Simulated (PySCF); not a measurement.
SiHSBr$_{3}$: NMR shielding calculation

- system: SiHSBr$_{3}$, SMILES S[Si](Br)(Br)Br
- method: GIAO mPW1PW91/pcSseg-2 NMR shielding, non-relativistic, gas phase (PySCF 2.14.0)

The geometry comes from this level: PBE0-D3(BJ)/def2-SVP. Figures and captions count atoms from 1; the log counts them from 0 in places.

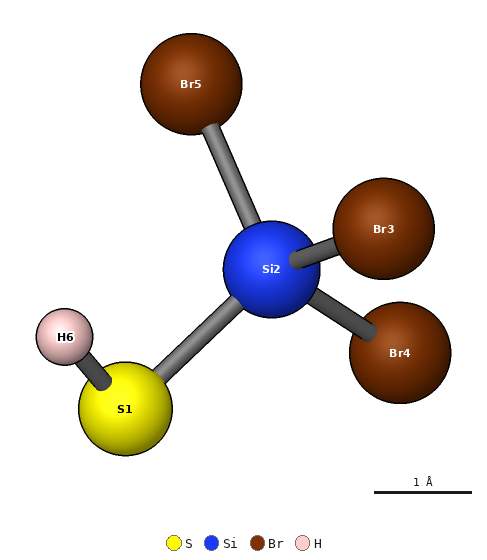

**Figure 1.** The structure (ball-and-stick view, seen at a tilt; atoms are numbered from 1 in the order of the input). Bond lengths as drawn: Br–Si 2.20 to 2.21 Å, H–S 1.35 Å and S–Si 2.12 Å.

### Input file
```
{"job": {"xc": "mPW1PW91", "basis": "pcSseg-2", "kind": "nmr", "pop": true}, "charge": 0, "multiplicity": 1}
S      1.301277    -1.113083    -0.518583
Si    -0.399309     0.050535    -0.018327
Br    -0.299779     2.091487    -0.863901
Br    -2.124015    -1.013646    -0.882118
Br    -0.640595     0.254898     2.170979
H      2.165545    -0.268199     0.090376
```

The first line tells a small driver script what to run in PySCF; the rest is the geometry in Å.

Machine: 1 CPU thread, shared host.

Launched with:
```bash
OMP_NUM_THREADS=1 python <driver script> task.json out
```

### The program's output
```
coarse grid: 37200 points
cycle   1  E = -8411.6278800905  dE = -3.183e+00  |g| = 1.616e+00  |ddm| = 2.500e+00
cycle   2  E = -8411.6067332216  dE =  2.115e-02  |g| = 1.072e+00  |ddm| = 8.373e-01
cycle   3  E = -8411.6813192798  dE = -7.459e-02  |g| = 3.228e-01  |ddm| = 7.407e-01
cycle   4  E = -8411.7044597034  dE = -2.314e-02  |g| = 1.307e-01  |ddm| = 3.479e-01
cycle   5  E = -8411.7080645711  dE = -3.605e-03  |g| = 1.300e-02  |ddm| = 9.684e-02
cycle   6  E = -8411.7080964200  dE = -3.185e-05  |g| = 2.865e-03  |ddm| = 1.476e-02
cycle   7  E = -8411.7080985727  dE = -2.153e-06  |g| = 9.763e-04  |ddm| = 3.688e-03
final grid: 68272 points
cycle   8  E = -8411.7080932787  dE = -5.330e-08  |g| = 1.037e-03  |ddm| = 1.932e-03
cycle   9  E = -8411.7080932122  dE =  6.645e-08  |g| = 1.170e-03  |ddm| = 1.839e-03
cycle  10  E = -8411.7080934894  dE = -2.771e-07  |g| = 1.231e-04  |ddm| = 1.014e-03
cycle  11  E = -8411.7080934918  dE = -2.456e-09  |g| = 1.885e-05  |ddm| = 9.013e-05
cycle  12  E = -8411.7080934919  dE = -8.185e-11  |g| = 7.676e-06  |ddm| = 2.006e-05
```

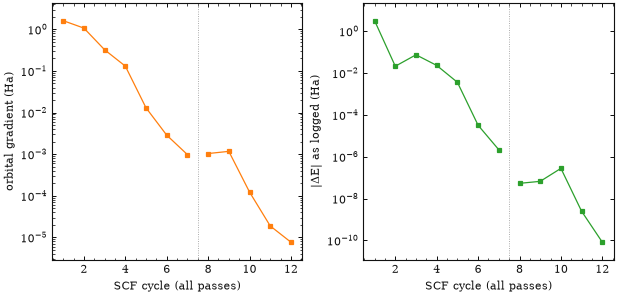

**Figure 2.** Convergence of the self-consistent field: orbital gradient and size of the energy change against the SCF cycle. The dotted line marks the change from a coarse to the final integration grid. The first 7 cycles use a coarse grid, the final grid takes over at cycle 8, and the field converges after 12 cycles in all.

```
converged SCF energy = -8411.7080934919

GIAO shielding tensors (ppm)
atom      isotropic    diamagn.    paramagn.     s11        s22        s33       span
  0 S      537.365    1055.641    -518.276    372.104    532.463    707.528    335.424
  1 Si     285.746     872.731    -586.985    254.169    297.958    305.111     50.942
  2 Br    2089.435    3124.645   -1035.210   1740.563   1843.390   2684.353    943.789
  3 Br    2215.561    3124.015    -908.454   1889.829   2014.600   2742.253    852.424
  4 Br    2090.367    3124.636   -1034.269   1741.715   1844.090   2685.295    943.580
  5 H       29.141      29.369      -0.228     22.310     26.981     38.131     15.821
```

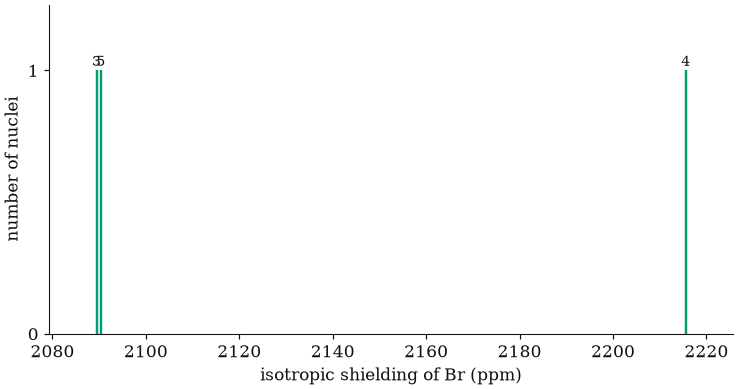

**Figure 3.** Isotropic shieldings of the bromine nuclei in this fixed geometry, labelled by atom number; shielding grows to the right, so chemical shift grows to the left. The least shielded is Br3 (2089.4 ppm), the most shielded Br4 (2215.6 ppm).

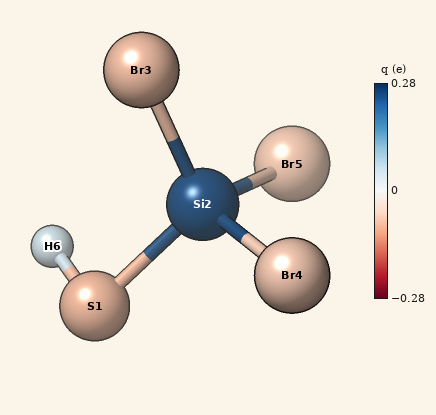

**Figure 4.** Hirshfeld charges, as the colour of each atom (ball-and-stick view, seen at a tilt; atoms are numbered from 1 in the order of the input). By element: S −0.09, Si +0.26, Br −0.08 to −0.07 and H +0.06 e.

### Key numbers

- outcome: converged
- total energy: −8411.708093 hartree
- HOMO: −8.14 eV
- LUMO: −1.52 eV
- dipole moment: 1.02 D
- isotropic shielding, S: 537.4 ppm
- isotropic shielding, Si: 285.7 ppm
- isotropic shielding, Br: 2089.4 to 2215.6 ppm
- isotropic shielding, H: 29.1 ppm
- wall time: 95 s
- peak memory: 1.3 GiB

Spin–orbit coupling is left out, which matters for the heavy atoms.

Hardware: one thread of Arm Neoverse N1. The machine was shared with other jobs.
